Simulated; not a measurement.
# Transmission over the surface Brillouin zone: Σ5(210) grain boundary in fcc Ni with S (substitutional)

Electrons pass Σ5(210) grain boundary in fcc Ni with S (substitutional) along the stacking direction (PBE). Each point is one wave vector in the plane, which is kept on the way through; each spin is counted by itself, at the Fermi level. The mesh has 20 × 20 points. The cell repeats in the plane, so there is one such atom to every 14 Å².

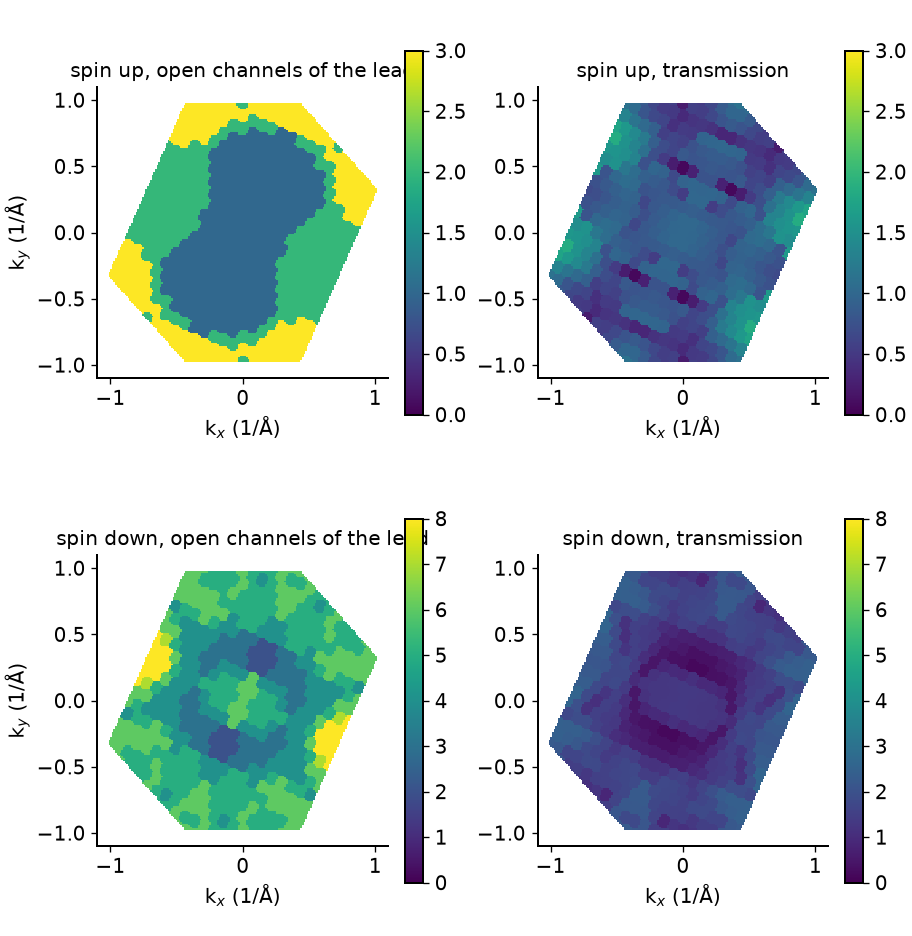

Averaged over the zone for spin up the lead offers 1.82 channels a cell and 0.86 passes, 47 %. Averaged over the zone for spin down the lead offers 4.79 channels a cell and 1.5 pass, 31 %.

Values given without a source come from calculations.

The run (SCF and transmission, PBE, spin-polarised, Ni53S, 54 atoms, k-mesh 8×8×1, cutoff 420 eV) took 1.6 h on 4 threads of Arm Neoverse V1, shared host.
